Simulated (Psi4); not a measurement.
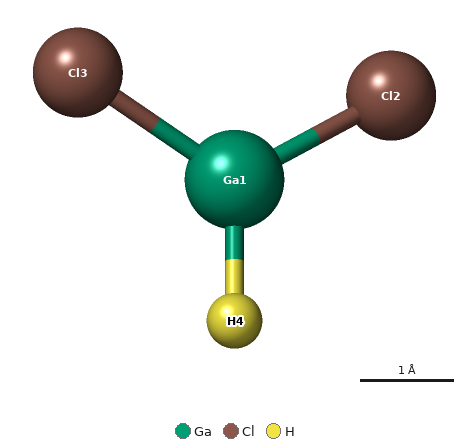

*The structure as given in the input (ball-and-stick view, seen at a tilt; atoms are numbered from 1 in the order of the input). Sticks mark near contacts.*

Bond lengths as drawn: Cl–Ga 2.08 Å and Ga–H 1.55 Å.

**Run report: GaHCl2, molecular dynamics (part 1 of 2)**

System: GaHCl2.
Method: M06-2X/def2-TZVP, RKS (Psi4 1.11).

The geometry comes from this level: GFN2-xTB.

Input (run.py):
```python
import numpy as np
from ase.calculators.psi4 import Psi4
from ase.io import read
from ase import units
from ase.md.velocitydistribution import MaxwellBoltzmannDistribution, Stationary
from ase.md.verlet import VelocityVerlet

mol = read('cl2gah.xyz')
calc = Psi4(atoms=mol, method='m06-2x', basis='def2-TZVP', memory='1600MB', num_threads=1, charge=0, multiplicity=1, label='calc')
mol.calc = calc

MaxwellBoltzmannDistribution(mol, temperature_K=300.0, rng=np.random.default_rng(219))
Stationary(mol)
dyn = VelocityVerlet(mol, 1.0 * units.fs)
def show():
    ep, ek = mol.get_potential_energy(), mol.get_kinetic_energy()
    print(f'step {dyn.nsteps:3d}  Epot {ep:14.6f}  Ekin {ek:9.6f}  Etot {ep + ek:14.6f} eV  T {mol.get_temperature():7.1f} K')
dyn.attach(show)
dyn.run(15)
```

File cl2gah.xyz:
```
4
Cl2GaH
Ga    -0.070720    -0.118540     0.000180
Cl     2.011380    -0.134800     0.013380
Cl    -1.074260     1.705800    -0.015650
H     -0.866410    -1.452460     0.002100
```

Machine: 1 thread of Intel Xeon (Granite Rapids), 64 GiB of memory available, shared host.

Launched with:
```bash
python run.py
```

What the program printed:
```
gradient() will perform analytic gradient computation.

   => Loading Basis Set <=

    Name: DEF2-TZVP
    Role: ORBITAL
    Keyword: BASIS

         ---------------------------------------------------------
                                   SCF
                              RKS Reference
                        1 Threads,   1525 MiB Core
         ---------------------------------------------------------

  ==> Geometry <==

    Molecular point group: c1
    Full point group: C1

    Geometry (in Angstrom), charge = 0, multiplicity = 1:

       Center              X                  Y                   Z               Mass
    ------------   -----------------  -----------------  -----------------  -----------------
         GA          -0.308710144900    -0.460164994022     0.004075018954    68.925573500000
         CL           1.946645125957    -0.489213800500    -0.023851150534    34.968852682000
         CL          -1.309871839699     1.449054253087     0.017677560400    34.968852682000
         H           -0.981526976284    -1.833039672644    -0.064485056843     1.007825032230

  Running in c1 symmetry.

  Rotational constants: A =      0.34703  B =      0.06708  C =      0.05622 [cm^-1]
  Rotational constants: A =  10403.60880  B =   2011.13280  C =   1685.39736 [MHz]
  Nuclear repulsion =  309.579659216728032

  Charge       = 0
  Multiplicity = 1
  Electrons    = 66
  Nalpha       = 33
  Nbeta        = 33

  ==> Algorithm <==

  SCF Algorithm Type is DF.
  DIIS enabled.
  MOM disabled.
  Fractional occupation disabled.
  Guess Type is SAD.
  Energy threshold   = 1.00e-08
  Density threshold  = 1.00e-08
  Integral threshold = 1.00e-12

  ==> Primary Basis <==

  Basis Set: DEF2-TZVP
    Blend: DEF2-TZVP
    Number of shells: 46
    Number of basis functions: 128
    Number of Cartesian functions: 145
    Spherical Harmonics?: true
    Max angular momentum: 3

  ==> DFT Potential <==

   => LibXC <=

    Version 7.1.2

   => Composite Functional: M06-2X <=

    Deriv               =              1
    GGA                 =           TRUE
    Meta                =           TRUE

    Exchange Hybrid     =           TRUE
    MP2 Hybrid          =          FALSE

   => Exchange Functionals <=

    1.0000   XC_HYB_MGGA_X_M06_2X

   => Exact (HF) Exchange <=

    0.5400               HF

   => Correlation Functionals <=

    1.0000   XC_MGGA_C_M06_2X

   => LibXC Density Thresholds  <==

    XC_MGGA_C_M06_2X:  1.00E-12
    XC_HYB_MGGA_X_M06_2X:  1.00E-15

   => Molecular Quadrature <=

    Radial Scheme          =       TREUTLER
    Pruning Scheme         =           NONE
    Nuclear Scheme         =       TREUTLER

    Blocking Scheme        =         OCTREE
    BS radius alpha        =              1
    Pruning alpha          =              1
    Radial Points          =             75
    Spherical Points       =            302
    Total Points           =          85888
    Total Blocks           =            718
    Max Points             =            254
    Max Functions          =            119
    Weights Tolerance      =       1.00E-15

   => Loading Basis Set <=

    Name: (DEF2-TZVP AUX)
    Role: JKFIT
    Keyword: DF_BASIS_SCF

  ==> Integral Setup <==

  DFHelper Memory: AOs need 0.069 GiB; user supplied 0.558 GiB.
  SCF_SUBTYPE=INCORE selected. In-core MEM_DF algorithm will be used.
  Using in-core AOs.

  ==> MemDFJK: Density-Fitted J/K Matrices <==

    J tasked:                   Yes
    K tasked:                   Yes
    wK tasked:                   No
    Memory [MiB]:               571
    Algorithm:                 Core
    Schwarz Cutoff:           1E-12
    Mask sparsity (%):       5.2246
    Fitting Condition:        1E-10

   => Auxiliary Basis Set <=

  Basis Set: (DEF2-TZVP AUX)
    Blend: DEF2-UNIVERSAL-JKFIT
    Number of shells: 142
    Number of basis functions: 540
    Number of Cartesian functions: 701
    Spherical Harmonics?: true
    Max angular momentum: 5

  Cached 100.0% of DFT collocation blocks in 0.560 [GiB].

  Minimum eigenvalue in the overlap matrix is 6.9703156508E-03.
  Reciprocal condition number of the overlap matrix is 1.6553399878E-03.
    Using symmetric orthogonalization.

  ==> Pre-Iterations <==

  SCF Guess: Superposition of Atomic Densities via on-the-fly atomic UHF (no occupation information).

   -------------------------
    Irrep   Nso     Nmo
   -------------------------
     A        128     128
   -------------------------
    Total     128     128
   -------------------------

  ==> Iterations <==

                           Total Energy        Delta E     RMS |[F,P]|

   @DF-RKS iter SAD: -2842.13217268487006   -2.84213e+03   0.00000e+00
   @DF-RKS iter   1: -2844.06287832573571   -1.93071e+00   2.50454e-02 ADIIS/DIIS
   @DF-RKS iter   2: -2815.93237154363396    2.81305e+01   8.98716e-02 ADIIS/DIIS
   @DF-RKS iter   3: -2845.03902879752104   -2.91067e+01   1.99792e-02 ADIIS/DIIS
   @DF-RKS iter   4: -2845.94859869033189   -9.09570e-01   6.58902e-04 ADIIS/DIIS
   @DF-RKS iter   5: -2845.95157998472587   -2.98129e-03   3.88093e-04 ADIIS/DIIS
   @DF-RKS iter   6: -2845.95305644354767   -1.47646e-03   1.22538e-04 ADIIS/DIIS
   @DF-RKS iter   7: -2845.95314855272045   -9.21092e-05   1.99358e-05 DIIS
   @DF-RKS iter   8: -2845.95315031556265   -1.76284e-06   4.71587e-06 DIIS
   @DF-RKS iter   9: -2845.95315052076921   -2.05207e-07   9.10558e-07 DIIS
   @DF-RKS iter  10: -2845.95315052775368   -6.98446e-09   3.16813e-07 DIIS
   @DF-RKS iter  11: -2845.95315052860997   -8.56289e-10   7.12205e-08 DIIS
   @DF-RKS iter  12: -2845.95315052866727   -5.72982e-11   1.39153e-08 DIIS
   @DF-RKS iter  13: -2845.95315052867045   -3.18323e-12   4.95023e-09 DIIS
  Energy and wave function converged.

  ==> Post-Iterations <==

   Electrons on quadrature grid:
      Ntotal   =   65.9999889091 ; deviation = -1.109e-05

    Orbital Energies [Eh]
    ---------------------

    Doubly Occupied:

       1A   -374.820228     2A   -102.646620     3A   -102.629248
       4A    -46.697739     5A    -41.452642     6A    -41.449563
       7A    -41.448863     8A     -9.809971     9A     -9.791759
      10A     -7.530125    11A     -7.527676    12A     -7.527121
      13A     -7.511898    14A     -7.509542    15A     -7.508994
      16A     -5.824551    17A     -4.102154    18A     -4.094859
      19A     -4.093074    20A     -1.069780    21A     -1.065757
      22A     -1.063018    23A     -1.062633    24A     -1.060935
      25A     -0.915044    26A     -0.890751    27A     -0.539127
      28A     -0.441437    29A     -0.431212    30A     -0.411353
      31A     -0.389662    32A     -0.386343    33A     -0.378610

    Virtual:

      34A     -0.052296    35A     -0.020989    36A      0.051550
      37A      0.120598    38A      0.151225    39A      0.174868
      40A      0.189138    41A      0.196225    42A      0.211162
      43A      0.226750    44A      0.239499    45A      0.270474
      46A      0.283853    47A      0.358040    48A      0.389421
      49A      0.405812    50A      0.418466    51A      0.421196
      52A      0.441464    53A      0.470040    54A      0.484375
      55A      0.506807    56A      0.517258    57A      0.531784
      58A      0.554441    59A      0.585766    60A      0.587009
      61A      0.625191    62A      0.635781    63A      0.750528
      64A      0.797610    65A      0.837209    66A      0.869626
      67A      0.881802    68A      0.945436    69A      0.962873
      70A      0.992878    71A      1.012029    72A      1.071344
      73A      1.084913    74A      1.106299    75A      1.119011
      76A      1.158612    77A      1.190947    78A      1.786002
      79A      1.788088    80A      1.806248    81A      1.818513
      82A      1.833387    83A      1.843999    84A      1.874762
      85A      1.887010    86A      1.903418    87A      1.921630
      88A      1.931442    89A      1.974744    90A      2.074154
      91A      2.112413    92A      2.114447    93A      2.114746
      94A      2.123677    95A      2.131843    96A      2.132596
      97A      2.154068    98A      2.155585    99A      2.196106
     100A      2.206766   101A      2.218050   102A      2.237878
     103A      2.241864   104A      2.260653   105A      2.261997
     106A      2.274764   107A      2.275843   108A      2.337133
     109A      2.363450   110A      2.381146   111A      2.519866
     112A      2.545666   113A      2.562471   114A      2.672345
     115A      2.759787   116A      2.828664   117A      3.289318
     118A      3.727466   119A      4.173816   120A      5.160606
     121A     10.795565   122A     10.804632   123A     10.807846
     124A     10.826270   125A     11.027683   126A     11.096957
     127A     24.853700   128A     24.976729

    Final Occupation by Irrep:
              A
    DOCC [    33 ]
    NA   [    33 ]
    NB   [    33 ]

  @DF-RKS Final Energy: -2845.95315052867045

   => Energetics <=

    Nuclear Repulsion Energy =            309.5796592167280323
    One-Electron Energy =               -4573.2367687034984556
    Two-Electron Energy =                1480.0634738831909090
    DFT Exchange-Correlation Energy =     -62.3595149250909273
    Empirical Dispersion Energy =           0.0000000000000000
    VV10 Nonlocal Energy =                  0.0000000000000000
    Total Energy =                      -2845.9531505286704487

Computation Completed

Properties will be evaluated at   0.000000,   0.000000,   0.000000 [a0]

Properties computed using the SCF density matrix

 Multipole Moments:

 ------------------------------------------------------------------------------------
     Multipole            Electronic (a.u.)      Nuclear  (a.u.)        Total (a.u.)
 ------------------------------------------------------------------------------------

 L = 1.  Multiply by 2.5417464519 to convert [e a0] to [Debye]
 Dipole X            :         -1.1561020            0.5170374           -0.6390647
 Dipole Y            :         -0.9338158            0.4141017           -0.5197141
 Dipole Z            :          0.1171269           -0.0814670            0.0356599
 Magnitude           :                                                    0.8244865

 ------------------------------------------------------------------------------------

	total time  =          6 seconds =       0.10 minutes
```

Run time: the Psi4 run behind this (4 atoms in its input) took 1.9 min of wall time on one thread of Intel Xeon 6975P-C (Granite Rapids). The machine was shared, so the time is rough.
